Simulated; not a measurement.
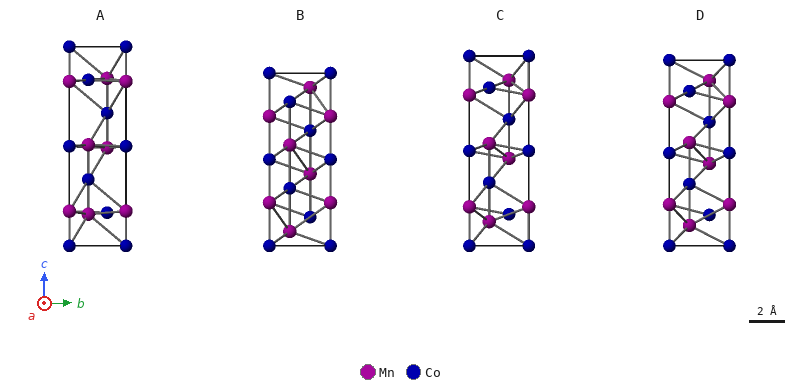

4 geometries from one relaxation of solid MnCo (a generated structure, set up in R-3m) (coarse preliminary run), in shuffled order. Style: ball-and-stick. Shown: the conventional cell (3 times the calculation's cell), along the a axis. Lengths and directions refer to the drawn axes.

Computed with DFT PBE, scalar-relativistic, plane waves, PAW. (plane-wave cutoff 420 eV; k-point mesh 6 × 6 × 6; occupations gaussian; smearing width 0.1 eV; collinear spin; cell and atoms relaxed; force threshold 0.04 eV/Å; at most 70 steps)

Order the frames from highest to lowest energy.

A, C, D, B. They are steps 0, 2, 3, 9, at +1506 meV per atom, +549 meV per atom, +235 meV per atom relative to the last. The energy falls by 1506 meV per atom in 7 accepted moves (9 points after the start). Largest force component: 5.9 eV/Å at the start, 0.00017 eV/Å at the end. Pressure: 50.73 GPa at the start and 0.02 GPa at the end. The SCF was repeated twice at an unchanged geometry on a basis and grid sized afresh for the cell, which shifted the energy by 3.3 meV per atom at most. The largest moves relative to the cell, 0.75 Å, are those of Mn atoms. Co stays in place. Cell: a = b 3.736 → 4.035 Å (+8.0 %), c 11.388 → 9.881 Å (−13.2 %). Volume +1.2 %. Among the contacts that change: Co–Mn 3.709 → 2.470 Å, Mn–Mn 2.164 → 2.853 Å, Co–Mn 1.986 → 2.470 Å, Co–Mn 2.816 → 2.471 Å. New bonds form: Co–Mn (3.71 → 2.47 Å). Bond angles that change, for instance: Mn–Co–Mn 119.8° → 109.5°, Mn–Co–Mn 60.2° → 70.5°. The space group (tolerance 0.01 Å) goes from R-3m (No. 166) to Pm-3m (No. 221). Cost: 90 s on 1 thread of AMD EPYC 7R43 64-Core Processor (Zen 3) (shared host), peak memory 0.48 GiB.
